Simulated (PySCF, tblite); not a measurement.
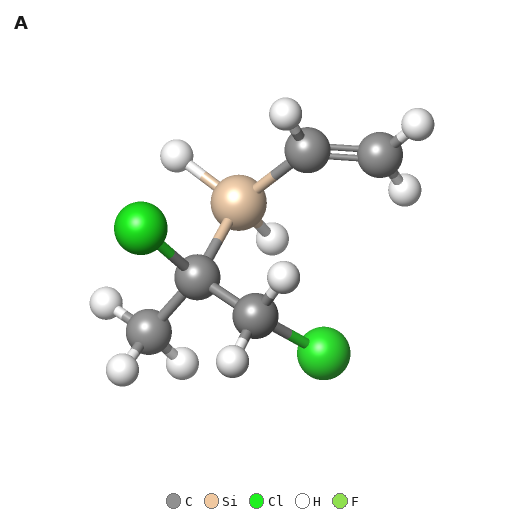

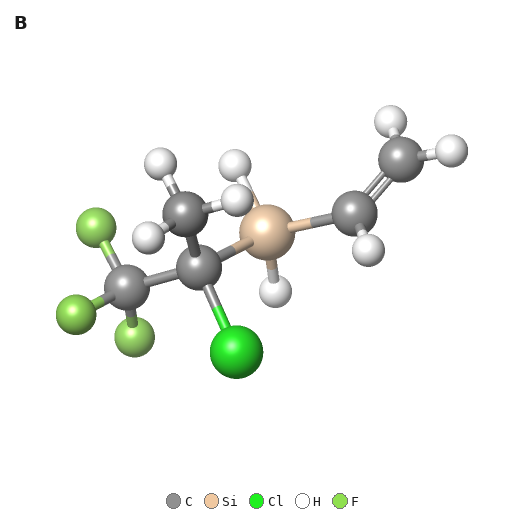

Two related species, optimised with GFN2-xTB; properties computed with PySCF 2.14.0. Both: charge 0, singlet.

> What are A and B?

A is C5H10Cl2Si (C=C[SiH2][C@](C)(Cl)CCl), B is C5H8ClF3Si (C=C[SiH2][C@](C)(Cl)C(F)(F)F).

Compare them. With PBE0/pcSseg-1: dipole moment (D), HOMO–LUMO gap (eV), HOMO energy (Kohn–Sham orbital) (eV), shielding of Si (ppm), Hirshfeld charge of Si (e), IAO charge of Si (e). With GFN2-xTB: mean Si–C length (Å), mean Si–H length (Å).

```csv
quantity,A,B
dipole moment (D),0.38,3.20
HOMO–LUMO gap (eV),7.30,7.53
HOMO energy (Kohn–Sham orbital) (eV),−7.88,−8.31
shielding of Si (ppm),379.2,384.3
Hirshfeld charge of Si (e),0.31,0.32
IAO charge of Si (e),0.74,0.76
mean Si–C length (Å),1.905,1.905
mean Si–H length (Å),1.463,1.463
```

Each is one conformer, and GFN2-xTB frequency runs at these geometries show minima.

The geometry is semi-empirical. Around Si such bond lengths and angles can be off by a tenth of an ångström or more and by several degrees, and values that hang on the shape move with them.

Wall-clock times with 18 atoms in the input: PBE0/pcSseg-1 NMR shielding in PySCF (2 runs), 36 to 45 s each. They ran on one thread of Arm Neoverse V1. The hosts were shared with other jobs.
